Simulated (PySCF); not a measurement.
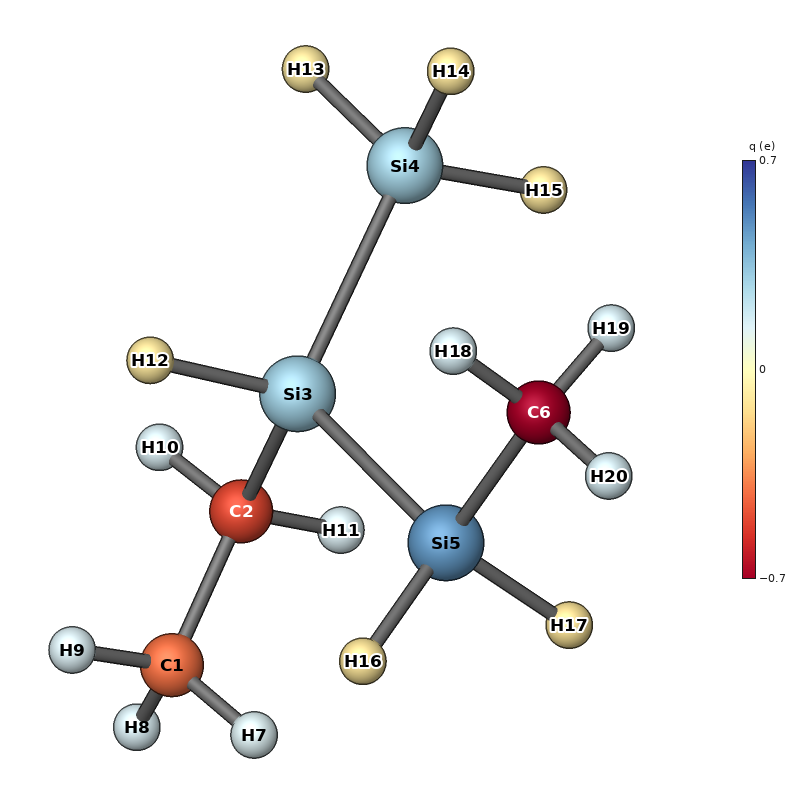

Atoms are coloured by their IAO charges. The geometry was computed by an optimisation with GFN2-xTB. No frequency run is at hand to confirm it as a minimum. Properties computed with PBE0/pcSseg-1, gas phase (PySCF 2.14.0).

Give the IAO charges atom by atom.

| atom | value (e) |
| --- | --- |
| C1 | −0.41 |
| C2 | −0.50 |
| Si3 | 0.30 |
| Si4 | 0.29 |
| Si5 | 0.46 |
| C6 | −0.70 |
| H7 | 0.13 |
| H8 | 0.14 |
| H9 | 0.14 |
| H10 | 0.14 |
| H11 | 0.14 |
| H12 | −0.10 |
| H13 | −0.09 |
| H14 | −0.10 |
| H15 | −0.10 |
| H16 | −0.10 |
| H17 | −0.11 |
| H18 | 0.15 |
| H19 | 0.15 |
| H20 | 0.16 |

The geometry is semi-empirical. Around Si such bond lengths and angles can be off by a tenth of an ångström or more and by several degrees, and values that hang on the shape move with them.

Time and hardware: the PBE0/pcSseg-1 NMR shielding run behind this (20 atoms in its input) took 68 s of wall time on one thread of Arm Neoverse N1, with a peak memory of 0.86 GiB. The host was shared, so the time is rough.
